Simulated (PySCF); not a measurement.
# C₈H₉O (SMILES C=[C]C1=CC(=O)CCC1) (doublet): what the fields show

```xyz
18

C     3.3675   -0.1768   -0.3662
C     2.0911   -0.0459   -0.2739
C     0.7607    0.0684   -0.1763
C     0.1307    1.3145   -0.2748
C    -1.2893    1.5007   -0.1902
O    -1.8103    2.6031   -0.3101
C    -2.1220    0.2506    0.0361
C    -1.3469   -0.8167    0.7977
C    -0.0761   -1.1712    0.0350
H     3.8636   -0.3487   -1.3116
H     4.0208   -0.1120    0.4930
H     0.7316    2.1995   -0.4271
H    -3.0359    0.5312    0.5617
H    -2.4124   -0.1315   -0.9478
H    -1.9636   -1.7081    0.9277
H    -1.0836   -0.4406    1.7892
H     0.5044   -1.9253    0.5696
H    -0.3390   -1.5849   -0.9439
```

Geometry: GFN2-xTB.

Method: UKS B3LYP, pcH-1 on C H O, non-relativistic, mean-field spin-orbit, GIAO (PySCF).

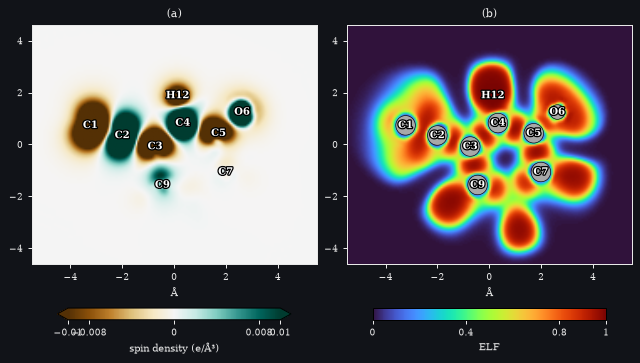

Figure 1. (a) spin density; (b) ELF on the plane of atoms C4, C5 and C7. Grey discs cover the atomic cores in the ELF map.

**Read the bonding off the picture.**

The plane passes through C, O and H nuclei.
C–O (1.23 Å): the ELF peaks at about 0.85 between the atoms (a short, multiple covalent bond).
C–C (1.29 Å): the ELF peaks at about 0.90 between the atoms: a short, multiple covalent bond.
C–H (1.08 Å): the ELF climbs to about 1 towards the hydrogen, as it does in any bond to H (a covalent bond by its length).
C–C (1.34 Å): the ELF peaks at about 0.95 between the atoms: a multiple bond.
C–C (1.40 Å): the ELF peaks at about 0.95 between the atoms, as expected for localised, covalent bonding.
The ELF also peaks beside O6, away from the bonds: non-bonding electrons, paired or unpaired.
The unpaired spin (1 electron) lies mostly on C4 (about 0.4), C2 (about 0.3) and O6 (about 0.2), in electrons by Hirshfeld's partition.

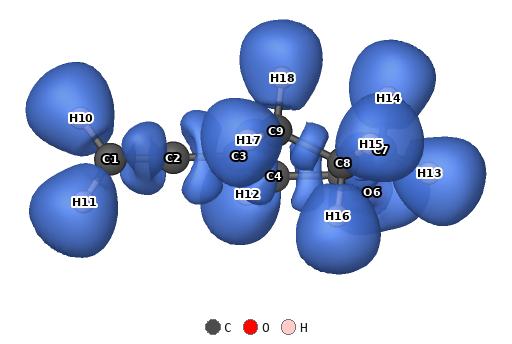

Figure 2. Isosurface of the ELF at 0.75 (blue), seen from one side. Core shells and regions of very low density are left out.

**What do the ELF domains correspond to?**

The ELF exceeds this value in eight regions between bonded C–C atoms (shared pairs), nine regions around hydrogen nuclei and one region on O in which the atom's valence shell and bonds are merged.

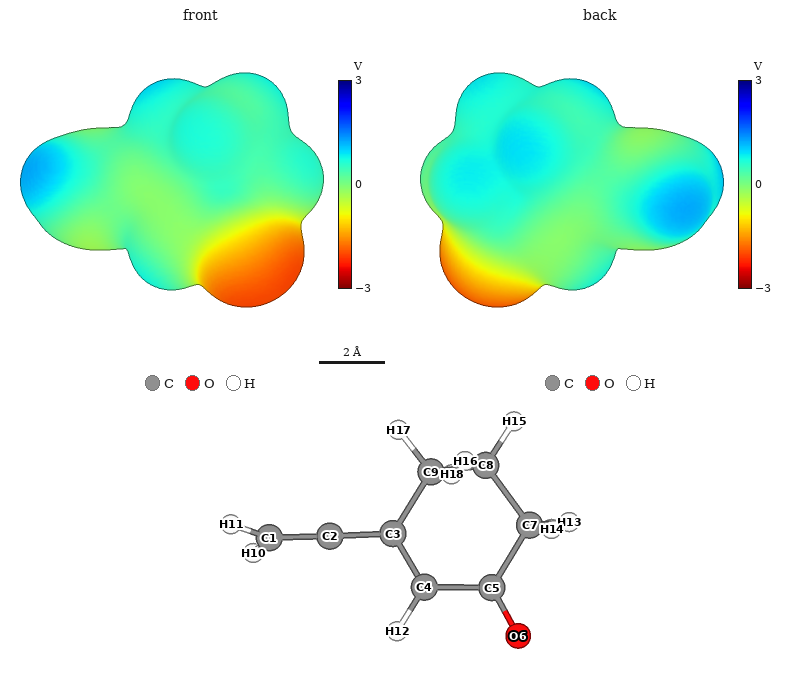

Figure 3. The molecular electrostatic potential painted on the density surface at 0.002 e/bohr³, seen from the front and from behind; red is negative and blue positive. The bare structure is drawn below in the same view.

**Which sites attract a positive test charge, and which a negative one?**

A positive charge is drawn to the negative regions and a negative charge to the positive ones. The most negative region (about −2.0 V, or −46 kcal/mol for a unit charge) lies over O6, the most positive (about +1.2 V, or +28 kcal/mol for a unit charge) over H10 and H11. O6 is a likely acceptor of a hydrogen bond.

Run time: the PySCF run behind this (18 atoms in its input) needed 93 s (wall time) on one thread of Arm Neoverse V2, with a peak memory of 1.1 GiB. The host was shared with other jobs.
